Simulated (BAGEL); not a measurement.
# HF/3-21G (density fitting with qzvpp-jkfit) run of C3H3BCl+ (SMILES ClB[c+]1cc1)

What is the vertical singlet–triplet gap of C3H3BCl+ at HF/3-21G (density fitting with qzvpp-jkfit)? 

The results are computed with BAGEL 1.2.2.

5 further runs of the same task are left out: 4 that didn't finish, 1 set aside as unsound or not needed. Runs told in other sessions of the task aren't counted.

## (1) The structure to begin with

C3H3BCl+: 8 atoms, total charge +1, spin state singlet. As SMILES, `ClB[c+]1cc1`. Geometry: relaxed at GFN2-xTB. This is one conformer, not always the lowest.

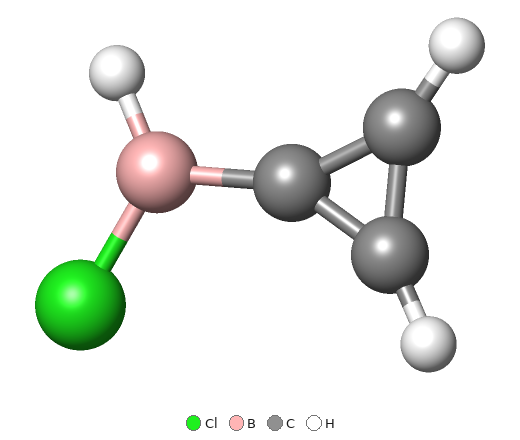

The structure, seen from a chosen angle (chlorine green, boron pink, carbon grey, hydrogen white).

## (2) A single-point energy at HF/3-21G (density fitting with qzvpp-jkfit)

File input.json:

```json
{ "bagel": [

{
  "title": "molecule",
  "basis": "3-21g",
  "df_basis": "qzvpp-jkfit",
  "angstrom": "true",
  "geometry": [
    { "atom": "Cl", "xyz": [      -1.936050,       1.864430,       0.377740 ] },
    { "atom": "B", "xyz": [      -0.501240,       1.196030,       0.874160 ] },
    { "atom": "C", "xyz": [       0.050110,      -0.011530,       0.028460 ] },
    { "atom": "C", "xyz": [       1.019050,      -0.983260,      -0.212220 ] },
    { "atom": "C", "xyz": [      -0.070740,      -0.904640,      -1.034250 ] },
    { "atom": "H", "xyz": [       0.111140,       1.565070,       1.799330 ] },
    { "atom": "H", "xyz": [       1.942990,      -1.456520,       0.047050 ] },
    { "atom": "H", "xyz": [      -0.615260,      -1.269580,      -1.880260 ] }
  ]
},

{
  "title": "hf",
  "charge": 1
},

{
  "title": "print",
  "file": "orbitals.molden",
  "orbitals": "true"
}

]}
```

Started as:

```bash
$ BAGEL_NUM_THREADS=1 BAGEL input.json > input.out
```

The log of the run:

```text
* using 1 threads per process

  ===============================================================
  ===============================================================

  *** Geometry ***

  { "atom" : "Cl", "xyz" : [     -3.658604,      3.523262,      0.713825 ] },
  { "atom" : "B", "xyz" : [     -0.947206,      2.260169,      1.651923 ] },
  { "atom" : "C", "xyz" : [      0.094694,     -0.021789,      0.053782 ] },
  { "atom" : "C", "xyz" : [      1.925725,     -1.858092,     -0.401038 ] },
  { "atom" : "C", "xyz" : [     -0.133679,     -1.709522,     -1.954449 ] },
  { "atom" : "H", "xyz" : [      0.210024,      2.957554,      3.400241 ] },
  { "atom" : "H", "xyz" : [      3.671719,     -2.752424,      0.088912 ] },
  { "atom" : "H", "xyz" : [     -1.162673,     -2.399158,     -3.553176 ] },

  Number of auxiliary basis functions:      482

  Since a DF basis is specified, we compute 2- and 3-index integrals:
    o Being stored without compression. Storage requirement is 0.012 GB

  Number of basis functions:       55
  Number of electrons      :       43

    * METHOD: MOLECULE                             0.29

  *** RHF ***

  === Nuclear Repulsion ===
   163.1203837110

      * DIIS with orbital gradients will be used.

  === RHF iteration (3-21g) ===
      0       -596.11784099          0.01377478           0.06
      1       -596.19317225          0.00445813           0.05
      2       -596.19983005          0.00166268           0.05
      3       -596.20091357          0.00040306           0.05
      4       -596.20095276          0.00005931           0.05
      5       -596.20095468          0.00001465           0.05
      6       -596.20095483          0.00000555           0.06
      7       -596.20095485          0.00000211           0.05
      8       -596.20095485          0.00000078           0.06
      9       -596.20095485          0.00000027           0.06
     10       -596.20095485          0.00000011           0.05
     11       -596.20095485          0.00000004           0.06
     12       -596.20095485          0.00000001           0.05
     13       -596.20095485          0.00000001           0.06
    * SCF iteration converged.

    * Permanent dipole moment:
           (   -1.946135,     2.203397,     0.737529) a.u.

    * METHOD: HF                                   0.94

    * METHOD: PRINT                                0.01

  ===============================================================
```

Wall time 1.4 s (1 thread of Arm Neoverse N1, shared host); peak memory 0.087 GiB.

## (3) The triplet

input.json, as its differences from that of step 2:

```diff
@@ -20,4 +20,5 @@
 {
-  "title": "hf",
-  "charge": 1
+  "title": "uhf",
+  "charge": 1,
+  "nopen": 2
 },
```

Started as:

```bash
$ BAGEL_NUM_THREADS=1 BAGEL input.json > input.out
```

The log of the run:

```text
* using 1 threads per process

  ===============================================================
  ===============================================================

  *** Geometry ***

  { "atom" : "Cl", "xyz" : [     -3.658604,      3.523262,      0.713825 ] },
  { "atom" : "B", "xyz" : [     -0.947206,      2.260169,      1.651923 ] },
  { "atom" : "C", "xyz" : [      0.094694,     -0.021789,      0.053782 ] },
  { "atom" : "C", "xyz" : [      1.925725,     -1.858092,     -0.401038 ] },
  { "atom" : "C", "xyz" : [     -0.133679,     -1.709522,     -1.954449 ] },
  { "atom" : "H", "xyz" : [      0.210024,      2.957554,      3.400241 ] },
  { "atom" : "H", "xyz" : [      3.671719,     -2.752424,      0.088912 ] },
  { "atom" : "H", "xyz" : [     -1.162673,     -2.399158,     -3.553176 ] },

  Number of auxiliary basis functions:      482

  Since a DF basis is specified, we compute 2- and 3-index integrals:
    o Being stored without compression. Storage requirement is 0.012 GB

  Number of basis functions:       55
  Number of electrons      :       43

    * METHOD: MOLECULE                             0.29

  *** Open-shell HF ***

  === Nuclear Repulsion ===
   163.1203837110

      * DIIS with orbital gradients will be used.

  === UHF iteration (3-21g) ===
      0       -595.92728730          0.02650065           0.11
      1       -596.00895190          0.01135114           0.11
      2       -596.02517049          0.00442308           0.11
      3       -596.03285889          0.00347909           0.11
      4       -596.03978206          0.00268168           0.11
      5       -596.04513527          0.00239732           0.11
      6       -596.05231028          0.00162473           0.11
      7       -596.05575380          0.00067807           0.11
      8       -596.05579516          0.00080856           0.11
      9       -596.05622991          0.00021659           0.11
     10       -596.05627249          0.00012581           0.11
     11       -596.05629349          0.00005691           0.11
     12       -596.05629863          0.00003640           0.11
     13       -596.05630081          0.00001419           0.11
     14       -596.05630115          0.00000792           0.11
     15       -596.05630131          0.00000473           0.11
     16       -596.05630142          0.00000430           0.11
     17       -596.05630150          0.00000335           0.11
     18       -596.05630161          0.00000216           0.11
     19       -596.05630164          0.00000157           0.11
     20       -596.05630166          0.00000115           0.11
     21       -596.05630167          0.00000083           0.11
     22       -596.05630167          0.00000046           0.11
     23       -596.05630167          0.00000033           0.11
     24       -596.05630167          0.00000017           0.11
     25       -596.05630167          0.00000011           0.11
     26       -596.05630167          0.00000007           0.11
     27       -596.05630167          0.00000005           0.11
     28       -596.05630167          0.00000003           0.11
     29       -596.05630167          0.00000002           0.11
     30       -596.05630167          0.00000002           0.11
     31       -596.05630167          0.00000001           0.11
     32       -596.05630167          0.00000001           0.11
     33       -596.05630167          0.00000001           0.11
    * SCF iteration converged.

    * S^2 (UHF) is 2.0070

    * Permanent dipole moment:
           (   -0.215637,     0.557515,     0.422280) a.u.

    * METHOD: UHF                                  3.88

    * METHOD: PRINT                                0.01

  ===============================================================
```

It took 4.5 s on 1 thread of Arm Neoverse N1, shared host; peak memory 0.087 GiB.

## (4) Results

At HF/3-21G (density fitting with qzvpp-jkfit):

| quantity | value |
| --- | --- |
| singlet: total energy | -596.20095 Eh |
| singlet: HOMO energy | -17.09 eV |
| singlet: LUMO energy | -5.15 eV |
| singlet: HOMO–LUMO gap | 11.94 eV |
| triplet: total energy | -596.05630 Eh |
| triplet: ⟨S²⟩ | 2.007 |
| vertical energy of the triplet above the singlet | 3.936 eV |

In words: At this shape the triplet lies 3.94 eV (91 kcal/mol) above the singlet.
